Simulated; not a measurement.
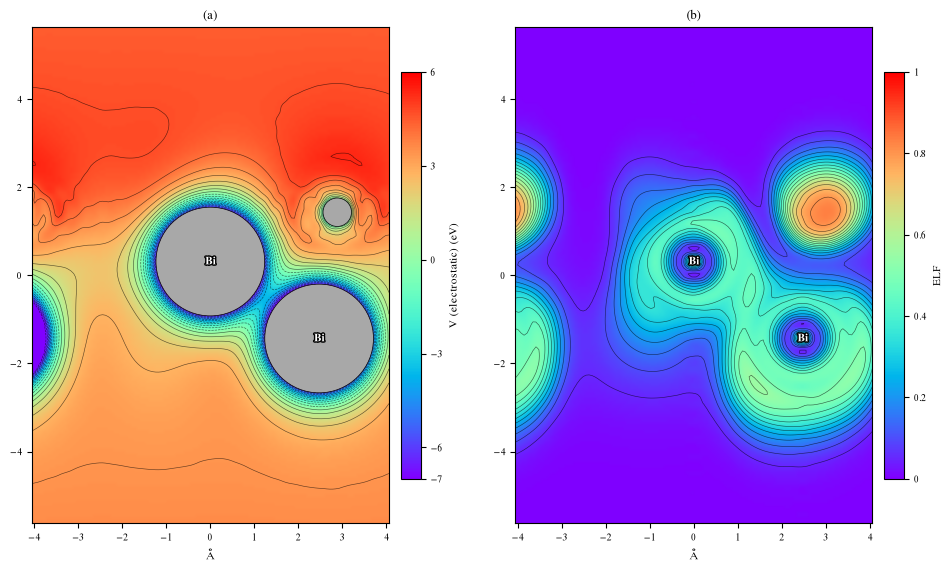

Figure 1: Bi$_{2}$O (slab). (a) electrostatic potential energy of an electron; (b) electron localisation function on the (110) plane of the calculation cell, a cut from vacuum to vacuum. Grey discs cover the atomic cores in the potential map.

Not relaxed (largest force 1.4 eV/Å); spin-polarised.

Level of theory: DFT PBE+D3(BJ), scalar-relativistic, plane waves, PAW.

> Interpret the plot.

Atoms in the plane: Bi. Atoms just off the plane (O, 0.7 Å away) can leave unmarked features too. Bi–Bi (3.03 Å): the ELF is about 0.45 at the midpoint. The ELF also peaks beside O, away from the bonds: lone-pair regions. The features right at Bi lie inside the PAW spheres, where the map follows smoothed inner orbitals and isn't to be read closely.

> Metal or insulator at this level of theory?

It is metallic or semimetallic at this level of theory: no gap opens.

The PBE+D3(BJ) relaxation behind this (3 atoms in its input) took 68 s on one thread of Intel Xeon Platinum 8259CL (Skylake/Cascade Lake), with a peak memory of 0.58 GiB. The host was shared, so the time is rough. The program was a development build.
